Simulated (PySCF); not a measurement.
**C₄HF₄PS: a tour of settings**

Aim: see how C₄HF₄PS (`Fc1pcsc1C(F)(F)F`) answers to the choice of functional, basis, grid and SCF options.

Computed with PySCF 2.14.0, with density-fitted response routines of our own, on a single molecule, in the gas phase or a continuum. Atoms count from 0, in the outputs and in this text.

### Step 1. Starting geometry

11 atoms, charge 0, multiplicity 1; geometry from: GFN2-xTB.

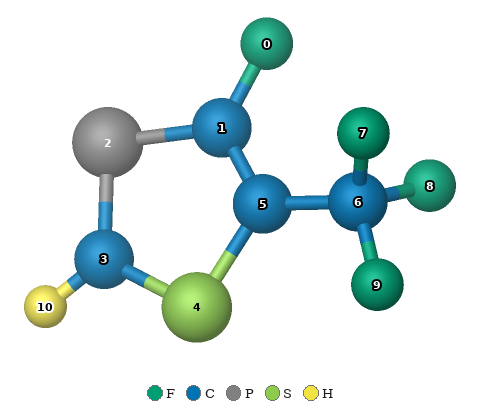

As it starts; fluorine teal, carbon blue, phosphorus grey, sulfur green, hydrogen yellow, atoms numbered; sticks join atoms by distance.

### Step 2. NMR shieldings: B3LYP/6-31G in cyclohexane

Job settings and geometry (Å):

```
{"job": {"kind": "nmr", "xc": "B3LYP", "basis": "6-31G", "solvent": "cyclohexane", "pop": false, "scf": {"conv": 1e-08}}, "charge": 0, "multiplicity": 1}
F     -0.421995     2.220306     0.233347
C      0.346266     1.136399     0.089481
P      2.114430     1.289147     0.015064
C      2.278610    -0.401643    -0.154246
S      0.895194    -1.405341    -0.180734
C     -0.213194    -0.106686    -0.003593
C     -1.681372    -0.383060     0.043778
F     -2.360077     0.293258    -0.893656
F     -2.227074    -0.051942     1.224324
F     -1.949330    -1.682285    -0.150104
H      3.223966    -0.905483    -0.249625
```

Method: GIAO B3LYP/6-31G NMR shielding, non-relativistic, IEF-PCM cyclohexane.

The run is started by

```
> OMP_NUM_THREADS=1 python probes_run.py task.json out
```

One launch serves the whole session: the jobs run in the order shown.

The log of the run:

```text
final grid: 120296 points
cycle   1  E = -1291.4732825363  dE =  2.179e+00  |g| = 1.024e+00  |ddm| = 4.061e+00
cycle   2  E = -1291.1394216535  dE =  3.339e-01  |g| = 1.751e+00  |ddm| = 2.717e+00
cycle   3  E = -1291.6800456743  dE = -5.406e-01  |g| = 1.437e-01  |ddm| = 1.737e+00
cycle   4  E = -1291.6842200603  dE = -4.174e-03  |g| = 6.863e-02  |ddm| = 2.267e-01
cycle   5  E = -1291.6853952841  dE = -1.175e-03  |g| = 2.096e-02  |ddm| = 8.938e-02
cycle   6  E = -1291.6855124536  dE = -1.172e-04  |g| = 3.223e-03  |ddm| = 2.641e-02
cycle   7  E = -1291.6855146880  dE = -2.234e-06  |g| = 1.373e-03  |ddm| = 5.505e-03
cycle   8  E = -1291.6855151982  dE = -5.102e-07  |g| = 5.268e-04  |ddm| = 2.798e-03
cycle   9  E = -1291.6855152824  dE = -8.418e-08  |g| = 6.830e-05  |ddm| = 7.325e-04
cycle  10  E = -1291.6855152831  dE = -7.203e-10  |g| = 4.199e-05  |ddm| = 1.262e-04
converged SCF energy = -1291.6855152831

GIAO shielding tensors (ppm)
atom      isotropic    diamagn.    paramagn.     s11        s22        s33       span
  0 F      279.849     471.996    -192.147    145.594    233.266    460.686    315.092
  1 C       10.497     255.210    -244.713    -69.196     31.584     69.105    138.301
  2 P      211.234     968.131    -756.897    -56.983    236.182    454.503    511.486
  3 C       25.550     269.438    -243.887   -128.613     35.768    169.497    298.110
  4 S      276.075    1057.793    -781.717     67.953    373.693    386.580    318.627
  5 C       64.637     270.101    -205.464      5.966     59.113    128.831    122.865
  6 C       68.213     239.770    -171.557     59.818     70.225     74.597     14.778
  7 F      246.491     474.717    -228.225    178.882    226.296    334.296    155.414
  8 F      242.386     474.598    -232.212    172.898    222.437    331.824    158.927
  9 F      257.807     474.740    -216.933    192.931    218.358    362.131    169.201
 10 H       24.058      30.337      -6.279     22.546     23.498     26.130      3.585
```

Wall time 12 s (1 thread of Intel Xeon Platinum 8488C, shared host); peak memory 0.65 GiB.

No reference compound was run at this level, so shieldings alone are listed. Atoms listed in one row are averaged.

```
     atoms                                          environment  σ (ppm)
        C1                     aromatic carbon bearing fluorine     10.5
        C3                  aromatic CH next to the ring sulfur     25.6
        C5  substituted aromatic carbon next to the ring sulfur     64.6
        C6                                           CF3 carbon     68.2
       H10   hydrogen on an aromatic CH next to the ring sulfur    24.06
F7, F8, F9                              fluorine of a CF3 group    248.9
        F0                                        aryl fluorine    279.8
        P2       phosphorus bonded to 2 C, in a 5-membered ring    211.2
        S4                                 aromatic ring sulfur      276
```

Ring of atoms C1, P2, C3, S4, C5: NICS(0) -9.9, NICS(1) -9.0, NICS(1)zz -19.0 ppm (means of both faces).

### Step 3. Excited states and response: OPBE/def2-SVPD

The job, as its differences from that of step 2:

```diff
@@ -1,2 +1,2 @@
-{"job": {"kind": "nmr", "xc": "B3LYP", "basis": "6-31G", "solvent": "cyclohexane", "pop": false, "scf": {"conv": 1e-08}}, "charge": 0, "multiplicity": 1}
+{"job": {"kind": "uv", "xc": "OPBE", "basis": "def2-SVPD", "nstates": 25, "ntriplets": 2, "tda": false}, "charge": 0, "multiplicity": 1}
 F     -0.421995     2.220306     0.233347
```

Method: TDDFT OPBE/def2-SVPD, vertical, gas phase, core orbitals frozen in the response.

The log of the run:

```text
coarse grid: 12560 points
cycle   1  E = -1290.6657760946  dE =  1.692e+00  |g| = 9.191e-01  |ddm| = 7.554e+00
cycle   2  E = -1290.2324323441  dE =  4.333e-01  |g| = 1.806e+00  |ddm| = 3.219e+00
cycle   3  E = -1290.7897088216  dE = -5.573e-01  |g| = 2.920e-01  |ddm| = 2.463e+00
cycle   4  E = -1290.8111231091  dE = -2.141e-02  |g| = 1.091e-01  |ddm| = 8.740e-01
cycle   5  E = -1290.8141791942  dE = -3.056e-03  |g| = 4.102e-02  |ddm| = 2.770e-01
cycle   6  E = -1290.8145568510  dE = -3.777e-04  |g| = 1.528e-02  |ddm| = 1.136e-01
cycle   7  E = -1290.8146153131  dE = -5.846e-05  |g| = 6.424e-03  |ddm| = 4.301e-02
cycle   8  E = -1290.8146288347  dE = -1.352e-05  |g| = 1.386e-03  |ddm| = 1.703e-02
cycle   9  E = -1290.8146293337  dE = -4.989e-07  |g| = 3.686e-04  |ddm| = 3.731e-03
final grid: 120296 points
cycle  10  E = -1290.9948126407  dE = -2.850e-05  |g| = 2.812e-02  |ddm| = 2.476e-01
cycle  11  E = -1290.9943459276  dE =  4.667e-04  |g| = 5.205e-02  |ddm| = 1.149e-01
cycle  12  E = -1290.9949598092  dE = -6.139e-04  |g| = 9.275e-03  |ddm| = 8.502e-02
cycle  13  E = -1290.9949833168  dE = -2.351e-05  |g| = 1.920e-03  |ddm| = 2.054e-02
cycle  14  E = -1290.9949843003  dE = -9.836e-07  |g| = 6.065e-04  |ddm| = 5.607e-03
cycle  15  E = -1290.9949843750  dE = -7.465e-08  |g| = 2.187e-04  |ddm| = 1.979e-03
cycle  16  E = -1290.9949843868  dE = -1.184e-08  |g| = 7.237e-05  |ddm| = 5.959e-04
cycle  17  E = -1290.9949843882  dE = -1.334e-09  |g| = 3.496e-05  |ddm| = 2.127e-04
cycle  18  E = -1290.9949843886  dE = -3.861e-10  |g| = 7.529e-06  |ddm| = 7.615e-05
converged SCF energy = -1290.9949843886

Static polarisability (au): isotropic 90.780, principal 61.060 97.917 113.362

Singlet excitations
state   eV       nm        f      main configurations
  1   4.5528    272.3   0.04372   H->L 0.50, H-1->L 0.33, H-1->L+1 0.11
  2   4.9720    249.4   0.00309   H-2->L 0.96
  3   5.0348    246.3   0.06786   H-1->L 0.59, H->L 0.33
  4   5.2912    234.3   0.00030   H->L+2 0.98
  5   5.4635    226.9   0.00153   H-1->L+2 0.99
  6   5.8362    212.4   0.12046   H->L+1 0.87
  7   6.1740    200.8   0.08228   H-2->L+2 0.48, H-1->L+1 0.41
  8   6.2143    199.5   0.01018   H-2->L+1 0.53, H-3->L 0.42
  9   6.3926    193.9   0.00223   H-3->L 0.55, H-2->L+1 0.37
 10   6.4843    191.2   0.14315   H-2->L+2 0.42, H-1->L+1 0.36
 11   6.6391    186.7   0.00067   H->L+3 0.94
 12   6.7699    183.1   0.00079   H-1->L+3 0.87, H->L+4 0.12
 13   6.8595    180.7   0.00950   H->L+4 0.75, H-1->L+3 0.09, H-1->L+4 0.09
 14   6.9717    177.8   0.00105   H-1->L+4 0.89
 15   6.9890    177.4   0.00080   H-5->L 0.98
 16   7.1574    173.2   0.00009   H-6->L 0.92
 17   7.1704    172.9   0.00016   H->L+5 0.94
 18   7.2262    171.6   0.00018   H->L+6 0.98
 19   7.3254    169.3   0.00079   H-1->L+5 0.97
 20   7.4236    167.0   0.00217   H-1->L+6 0.81, H-3->L+1 0.12
 21   7.4258    167.0   0.00076   H-4->L 0.64, H-8->L 0.21
 22   7.4925    165.5   0.00057   H-3->L+1 0.83, H-1->L+6 0.12
 23   7.5708    163.8   0.07252   H-2->L+3 0.62, H-2->L+4 0.31
 24   7.6070    163.0   0.00039   H-7->L 0.96
 25   7.6645    161.8   0.01453   H-3->L+2 0.55, H-2->L+4 0.18, H-8->L 0.12

Triplet excitations (Tamm-Dancoff, eV): 3.2764 3.5948
```

Wall time 64 s (1 thread of Intel Xeon Platinum 8488C, shared host); peak memory 0.88 GiB.

Frontier orbitals and where they lie:

```csv
orbital,eV,atoms
HOMO−3,-9.08,"F0 33 %, S4 15 %, P2 14 %"
HOMO−2,-7.64,"P2 61 %, C1 11 %, S4 10 %"
HOMO−1,-6.95,"C5 27 %, C3 25 %, C1 15 %"
HOMO,-6.79,"P2 32 %, S4 28 %, C1 15 %"
LUMO,-2.91,"C3 29 %, P2 25 %, S4 23 %"
LUMO+1,-1.67,"C1 29 %, P2 24 %, C5 18 %"
LUMO+2,-1.58,"S4 40 %, P2 17 %, C5 12 %"
```

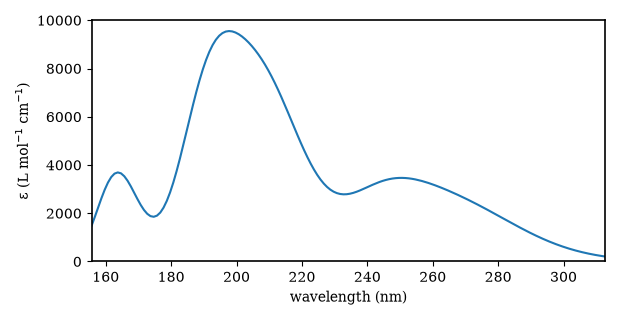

Absorption spectrum: each of the 25 states is a Gaussian band of 0.4 eV half-width at 1/e. Beyond the last state computed it falls off for lack of states.

Ground-state properties from the same run:

```
           property  computed
  dipole moment (D)      2.73
polarisability (Å³)     13.45
 HOMO–LUMO gap (eV)      3.89
      −ε(HOMO) (eV)      6.79
```

### Step 4. Ultraviolet spectrum: PBE0/def2-SVPD

The job, as its differences from that of step 3:

```diff
@@ -1,2 +1,2 @@
-{"job": {"kind": "uv", "xc": "OPBE", "basis": "def2-SVPD", "nstates": 25, "ntriplets": 2, "tda": false}, "charge": 0, "multiplicity": 1}
+{"job": {"kind": "uv", "xc": "PBE0", "basis": "def2-SVPD", "nstates": 6, "ntriplets": 2, "tda": false, "scf": {"conv": 1e-15, "max_cycle": 95}}, "charge": 0, "multiplicity": 1}
 F     -0.421995     2.220306     0.233347
```

Method: TDDFT PBE0/def2-SVPD, vertical, gas phase, core orbitals frozen in the response.

The log of the run:

```text
final grid: 120296 points
cycle   1  E = -1290.3542036644  dE =  1.898e+00  |g| = 8.976e-01  |ddm| = 5.888e+00
cycle   2  E = -1290.1780378613  dE =  1.762e-01  |g| = 1.379e+00  |ddm| = 2.379e+00
cycle   3  E = -1290.4928752109  dE = -3.148e-01  |g| = 1.486e-01  |ddm| = 1.613e+00
cycle   4  E = -1290.4971355003  dE = -4.260e-03  |g| = 7.812e-02  |ddm| = 4.152e-01
cycle   5  E = -1290.4987303392  dE = -1.595e-03  |g| = 1.902e-02  |ddm| = 1.578e-01
cycle   6  E = -1290.4988025004  dE = -7.216e-05  |g| = 7.497e-03  |ddm| = 4.604e-02
cycle   7  E = -1290.4988174483  dE = -1.495e-05  |g| = 1.830e-03  |ddm| = 1.410e-02
cycle   8  E = -1290.4988182799  dE = -8.316e-07  |g| = 5.786e-04  |ddm| = 4.552e-03
cycle   9  E = -1290.4988183790  dE = -9.917e-08  |g| = 1.944e-04  |ddm| = 1.588e-03
cycle  10  E = -1290.4988183890  dE = -9.966e-09  |g| = 4.307e-05  |ddm| = 3.522e-04
cycle  11  E = -1290.4988183894  dE = -3.661e-10  |g| = 2.514e-05  |ddm| = 9.604e-05
cycle  12  E = -1290.4988183895  dE = -1.251e-10  |g| = 5.258e-06  |ddm| = 3.458e-05
cycle  13  E = -1290.4988183895  dE = -1.455e-11  |g| = 1.320e-06  |ddm| = 1.982e-05
cycle  14  E = -1290.4988183895  dE = -6.821e-13  |g| = 7.608e-07  |ddm| = 5.570e-06
cycle  15  E = -1290.4988183895  dE = -4.547e-13  |g| = 3.856e-07  |ddm| = 1.732e-06
cycle  16  E = -1290.4988183895  dE = -6.821e-13  |g| = 1.250e-07  |ddm| = 9.565e-07
cycle  17  E = -1290.4988183895  dE =  3.411e-12  |g| = 3.650e-08  |ddm| = 2.594e-07
cycle  18  E = -1290.4988183895  dE =  6.821e-13  |g| = 3.720e-08  |ddm| = 8.375e-08
cycle  19  E = -1290.4988183895  dE = -4.320e-12  |g| = 8.769e-09  |ddm| = 6.288e-08
cycle  20  E = -1290.4988183895  dE =  3.183e-12  |g| = 6.875e-09  |ddm| = 1.077e-08
cycle  21  E = -1290.4988183895  dE =  6.821e-13  |g| = 4.042e-09  |ddm| = 6.526e-09
cycle  22  E = -1290.4988183895  dE = -2.501e-12  |g| = 3.661e-09  |ddm| = 4.549e-09
cycle  23  E = -1290.4988183895  dE =  2.274e-13  |g| = 3.387e-09  |ddm| = 2.365e-09
cycle  24  E = -1290.4988183895  dE =  3.638e-12  |g| = 7.140e-09  |ddm| = 1.287e-08
cycle  25  E = -1290.4988183895  dE = -4.775e-12  |g| = 1.053e-08  |ddm| = 2.031e-08
cycle  26  E = -1290.4988183895  dE =  4.775e-12  |g| = 6.080e-09  |ddm| = 1.644e-08
cycle  27  E = -1290.4988183895  dE = -6.821e-13  |g| = 5.506e-09  |ddm| = 1.309e-08
cycle  28  E = -1290.4988183895  dE =  4.547e-13  |g| = 3.468e-09  |ddm| = 3.869e-09
cycle  29  E = -1290.4988183895  dE =  2.728e-12  |g| = 2.178e-09  |ddm| = 2.556e-09
cycle  30  E = -1290.4988183895  dE = -6.366e-12  |g| = 1.869e-09  |ddm| = 1.033e-09
cycle  31  E = -1290.4988183895  dE =  4.547e-12  |g| = 1.504e-09  |ddm| = 1.161e-09
cycle  32  E = -1290.4988183895  dE = -1.592e-12  |g| = 1.322e-09  |ddm| = 1.102e-09
cycle  33  E = -1290.4988183895  dE = -4.547e-13  |g| = 1.724e-09  |ddm| = 3.183e-09
cycle  34  E = -1290.4988183895  dE =  4.320e-12  |g| = 2.392e-09  |ddm| = 3.963e-09
cycle  35  E = -1290.4988183895  dE = -5.457e-12  |g| = 2.230e-09  |ddm| = 2.639e-09
cycle  36  E = -1290.4988183895  dE = -4.775e-12  |g| = 1.191e-09  |ddm| = 2.307e-09
cycle  37  E = -1290.4988183895  dE =  7.049e-12  |g| = 8.175e-10  |ddm| = 1.349e-09
cycle  38  E = -1290.4988183895  dE = -4.093e-12  |g| = 6.790e-10  |ddm| = 8.706e-10
cycle  39  E = -1290.4988183895  dE = -1.592e-12  |g| = 7.178e-10  |ddm| = 5.830e-10
cycle  40  E = -1290.4988183895  dE = -6.821e-13  |g| = 7.436e-10  |ddm| = 4.484e-10
cycle  41  E = -1290.4988183895  dE =  1.137e-12  |g| = 7.442e-10  |ddm| = 4.191e-10
cycle  42  E = -1290.4988183895  dE = -9.095e-13  |g| = 6.814e-10  |ddm| = 7.318e-10
cycle  43  E = -1290.4988183895  dE =  7.049e-12  |g| = 5.409e-10  |ddm| = 9.570e-10
cycle  44  E = -1290.4988183895  dE =  1.592e-12  |g| = 5.455e-10  |ddm| = 8.148e-10
cycle  45  E = -1290.4988183895  dE = -5.002e-12  |g| = 5.048e-10  |ddm| = 5.242e-10
cycle  46  E = -1290.4988183895  dE =  4.547e-13  |g| = 4.262e-10  |ddm| = 3.883e-10
cycle  47  E = -1290.4988183895  dE = -2.728e-12  |g| = 3.363e-10  |ddm| = 3.195e-10
cycle  48  E = -1290.4988183895  dE =  4.547e-12  |g| = 2.517e-10  |ddm| = 2.991e-10
cycle  49  E = -1290.4988183895  dE = -9.095e-13  |g| = 2.137e-10  |ddm| = 2.642e-10
cycle  50  E = -1290.4988183895  dE = -2.046e-12  |g| = 2.410e-10  |ddm| = 3.807e-10
cycle  51  E = -1290.4988183895  dE = -1.364e-12  |g| = 2.751e-10  |ddm| = 2.505e-10
cycle  52  E = -1290.4988183895  dE =  7.731e-12  |g| = 2.453e-10  |ddm| = 2.585e-10
cycle  53  E = -1290.4988183895  dE = -5.002e-12  |g| = 1.902e-10  |ddm| = 2.517e-10
cycle  54  E = -1290.4988183895  dE =  2.728e-12  |g| = 1.527e-10  |ddm| = 2.313e-10
cycle  55  E = -1290.4988183895  dE = -3.411e-12  |g| = 1.348e-10  |ddm| = 1.765e-10
cycle  56  E = -1290.4988183895  dE = -2.274e-13  |g| = 1.321e-10  |ddm| = 1.483e-10
cycle  57  E = -1290.4988183895  dE =  9.095e-13  |g| = 1.265e-10  |ddm| = 1.251e-10
cycle  58  E = -1290.4988183895  dE =  1.137e-12  |g| = 1.117e-10  |ddm| = 1.270e-10
cycle  59  E = -1290.4988183895  dE = -3.411e-12  |g| = 9.367e-11  |ddm| = 1.266e-10
cycle  60  E = -1290.4988183895  dE =  2.728e-12  |g| = 8.608e-11  |ddm| = 1.772e-10
cycle  61  E = -1290.4988183895  dE =  4.547e-13  |g| = 8.094e-11  |ddm| = 1.493e-10
cycle  62  E = -1290.4988183895  dE = -3.638e-12  |g| = 7.545e-11  |ddm| = 1.162e-10
cycle  63  E = -1290.4988183895  dE =  1.819e-12  |g| = 7.041e-11  |ddm| = 8.714e-11
cycle  64  E = -1290.4988183895  dE =  1.137e-12  |g| = 6.187e-11  |ddm| = 8.432e-11
cycle  65  E = -1290.4988183895  dE = -2.728e-12  |g| = 5.074e-11  |ddm| = 1.254e-10
cycle  66  E = -1290.4988183895  dE =  4.093e-12  |g| = 4.212e-11  |ddm| = 9.263e-11
cycle  67  E = -1290.4988183895  dE = -2.956e-12  |g| = 3.986e-11  |ddm| = 1.031e-10
cycle  68  E = -1290.4988183895  dE = -1.592e-12  |g| = 4.026e-11  |ddm| = 6.834e-11
cycle  69  E = -1290.4988183895  dE =  2.274e-13  |g| = 3.964e-11  |ddm| = 8.071e-11
cycle  70  E = -1290.4988183895  dE =  6.821e-13  |g| = 3.555e-11  |ddm| = 7.151e-11
cycle  71  E = -1290.4988183895  dE =  0.000e+00  |g| = 2.822e-11  |ddm| = 6.469e-11
converged SCF energy = -1290.4988183895

Static polarisability (au): isotropic 89.083, principal 60.744 95.996 110.509

Singlet excitations
state   eV       nm        f      main configurations
  1   4.8715    254.5   0.07816   H->L 0.61, H-1->L 0.24
  2   5.1860    239.1   0.05946   H-1->L 0.68, H->L 0.27
  3   5.3419    232.1   0.00481   H-2->L 0.97
  4   5.5889    221.8   0.00041   H->L+2 0.95
  5   5.8795    210.9   0.00242   H-1->L+2 0.97
  6   6.1112    202.9   0.14902   H->L+1 0.87

Triplet excitations (Tamm-Dancoff, eV): 3.1737 3.7167
```

Run time: 2.4 min. Hardware: 1 thread of Intel Xeon Platinum 8488C, shared host; peak memory 1.1 GiB.

Despite a needlessly tight threshold, the SCF converged in 71 cycles.

In short: HOMO -7.79 eV, LUMO -2.21 eV; lowest singlet 4.87 eV.

### Step 5. Ultraviolet spectrum: PBE0/pcSseg-1 in acetonitrile

The job, as its differences from that of step 4:

```diff
@@ -1,2 +1,2 @@
-{"job": {"kind": "uv", "xc": "PBE0", "basis": "def2-SVPD", "nstates": 6, "ntriplets": 2, "tda": false, "scf": {"conv": 1e-15, "max_cycle": 95}}, "charge": 0, "multiplicity": 1}
+{"job": {"kind": "uv", "xc": "PBE0", "basis": "pcSseg-1", "solvent": "acetonitrile", "nstates": 3, "ntriplets": 5, "tda": true}, "charge": 0, "multiplicity": 1}
 F     -0.421995     2.220306     0.233347
```

Method: TDA PBE0/pcSseg-1, vertical, IEF-PCM acetonitrile (non-equilibrium linear response), core orbitals frozen in the response.

The log of the run:

```text
coarse grid: 12560 points
cycle   1  E = -1290.7922914485  dE =  1.954e+00  |g| = 9.453e-01  |ddm| = 3.697e+00
cycle   2  E = -1290.6235943796  dE =  1.687e-01  |g| = 1.425e+00  |ddm| = 1.354e+00
cycle   3  E = -1290.9397765164  dE = -3.162e-01  |g| = 1.139e-01  |ddm| = 9.016e-01
cycle   4  E = -1290.9415859451  dE = -1.809e-03  |g| = 7.334e-02  |ddm| = 1.530e-01
cycle   5  E = -1290.9429484076  dE = -1.362e-03  |g| = 1.316e-02  |ddm| = 6.938e-02
cycle   6  E = -1290.9429790941  dE = -3.069e-05  |g| = 5.096e-03  |ddm| = 1.488e-02
cycle   7  E = -1290.9429854771  dE = -6.383e-06  |g| = 1.072e-03  |ddm| = 4.998e-03
final grid: 120296 points
cycle   8  E = -1291.0316124137  dE = -3.959e-05  |g| = 1.040e-02  |ddm| = 2.903e-02
cycle   9  E = -1291.0315808259  dE =  3.159e-05  |g| = 1.598e-02  |ddm| = 2.244e-02
cycle  10  E = -1291.0316368614  dE = -5.604e-05  |g| = 9.465e-04  |ddm| = 1.359e-02
cycle  11  E = -1291.0316370354  dE = -1.740e-07  |g| = 4.258e-04  |ddm| = 1.328e-03
cycle  12  E = -1291.0316370765  dE = -4.111e-08  |g| = 1.530e-04  |ddm| = 4.696e-04
cycle  13  E = -1291.0316370815  dE = -4.969e-09  |g| = 3.801e-05  |ddm| = 1.503e-04
cycle  14  E = -1291.0316370818  dE = -2.890e-10  |g| = 1.045e-05  |ddm| = 3.890e-05
converged SCF energy = -1291.0316370818

Static polarisability (au): isotropic 106.260, principal 60.145 115.471 143.163

Singlet excitations
state   eV       nm        f      main configurations
  1   5.0448    245.8   0.11936   H->L 0.52, H-1->L 0.28, H-1->L+1 0.10
  2   5.4724    226.6   0.00952   H-2->L 0.97
  3   5.5071    225.1   0.10965   H-1->L 0.59, H->L 0.31

Triplet excitations (Tamm-Dancoff, eV): 3.2150 3.7753 4.6975 4.8365 5.0915
```

It took 25 s on 1 thread of Intel Xeon Platinum 8488C, shared host; peak memory 1.1 GiB.

This run: HOMO -7.55 eV, LUMO -1.91 eV; lowest singlet 5.04 eV.

(Continued in part 2 of 2.)
